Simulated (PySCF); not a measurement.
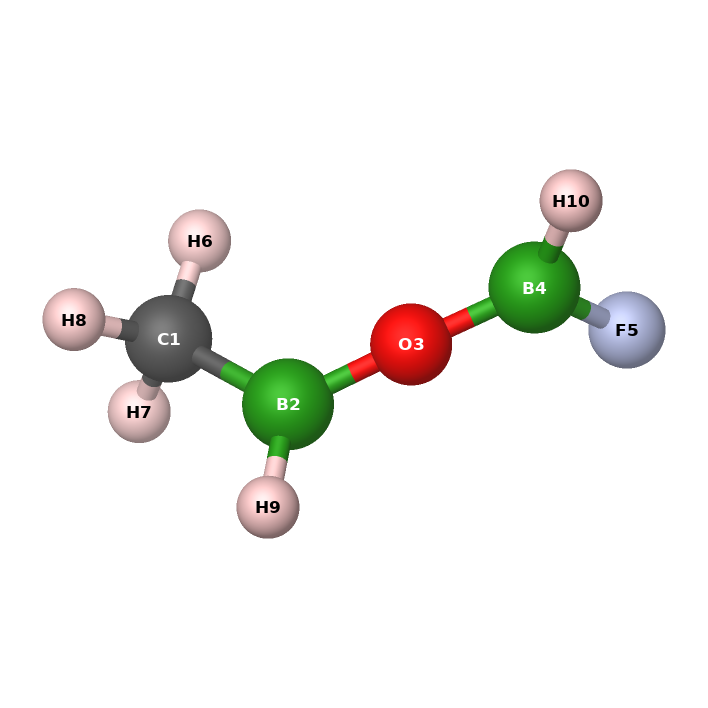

Computed geometry: GFN2-xTB optimisation. No frequency run is at hand to confirm it as a minimum. Electric field gradients from the ground-state density, B3LYP/pcJ-1 (PySCF 2.14.0), non-relativistic apart from any core potentials.

Give the largest field-gradient component, the quadrupole coupling constant and the asymmetry for 11B at B2 (Q = 40.59 mb), 17O at O3 (Q = −25.6 mb), 11B at B4 (Q = 40.59 mb), 2H at H6 (Q = 2.86 mb), 2H at H7 (Q = 2.86 mb), 2H at H8 (Q = 2.86 mb), 2H at H9 (Q = 2.86 mb).

```
atom  V_zz (a.u.)  e²qQ/h (MHz)     η
  B2        0.448          4.28  0.50
  O3        0.839         −5.05  0.17
  B4        0.320          3.05  0.73
  H6        0.310         0.208  0.01
  H7        0.310         0.209  0.01
  H8        0.311         0.209  0.01
  H9        0.220         0.148  0.05
```

The geometry is semi-empirical. Around B such bond lengths and angles can be off by a tenth of an ångström or more and by several degrees, and values that hang on the shape move with them.

The B3LYP/pcJ-1 indirect spin-spin coupling run behind this (10 atoms in its input) took 18 s on one thread (processor not recorded).
